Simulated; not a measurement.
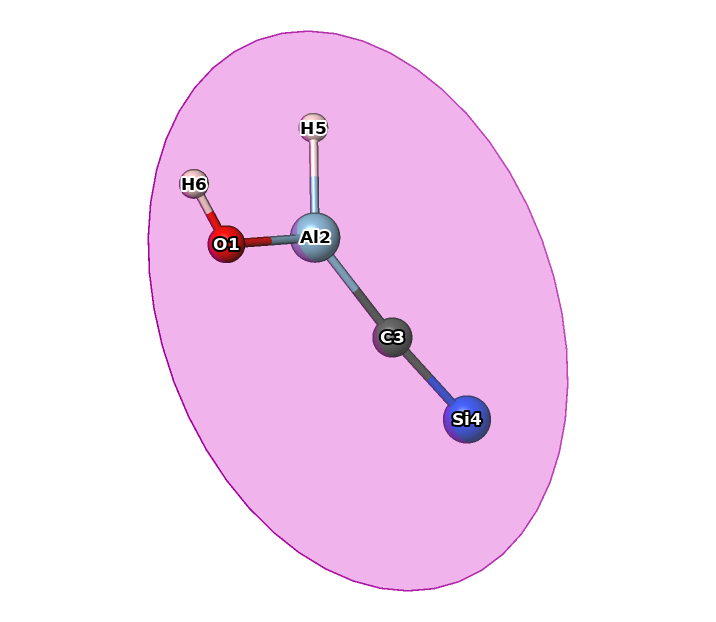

A disc through the centre of mass is drawn in. Distant atoms are faded towards the background colour. Charge −1, singlet. The geometry was computed by an optimisation with PBE-D4/def2-SVPD. No frequency run is at hand to confirm it as a minimum.

Q: Is the plane of the disc a mirror plane of the structure?

A: Yes. The reflection leaves O1, Al2, C3, Si4, H5, H6 in place. The point group is Cs.

Time and hardware: the calculation behind this (6 atoms in its input) took 40 s (wall time) on 2 threads of Arm Neoverse V2. The host was shared with other jobs. The program was a development build.
